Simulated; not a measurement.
# H-capped Ge nanowires along [111]: gap against width

H-capped Ge nanowires along [111], of different widths, cut from the bulk crystal with their broken bonds capped by hydrogen; the atoms stand within 0.1 Å of their bulk places and were not relaxed. Calculated with the PBEsol functional (a plane-wave cutoff of 420 eV and the Γ point alone). The width is that of a round wire with the same spread of atoms, hydrogen left out.

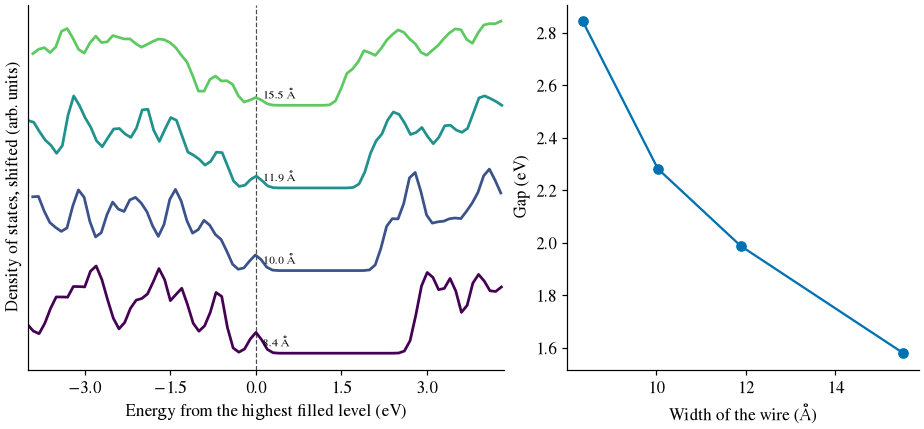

| width (Å) | atoms in the cell | gap (eV) |
| --- | --- | --- |
| 8.4 | 48 | 2.84 |
| 10.0 | 64 | 2.28 |
| 11.9 | 84 | 1.99 |
| 15.5 | 128 | 1.58 |

The thinner the wire, the wider the gap: it goes from 1.58 eV at 15.5 Å to 2.84 eV at 8.4 Å. That is quantum confinement: electrons and holes squeezed into a narrower wire have more kinetic energy. The runs hold the Γ point alone, so a smaller gap elsewhere along the wire wouldn't show. Gaps from PBEsol are as a rule too small.

Wall times of the underlying runs (SCF and DOS, PBEsol, k-mesh 1×1×1, cutoff 420 eV), all on 8 threads of Arm Neoverse V2, shared host:

| formula | atoms | wall time |
| --- | --- | --- |
| Ge11H13 | 48 | 9.5 s |
| Ge17H15 | 64 | 17 s |
| Ge23H19 | 84 | 30 s |
| Ge39H25 | 128 | 85 s |
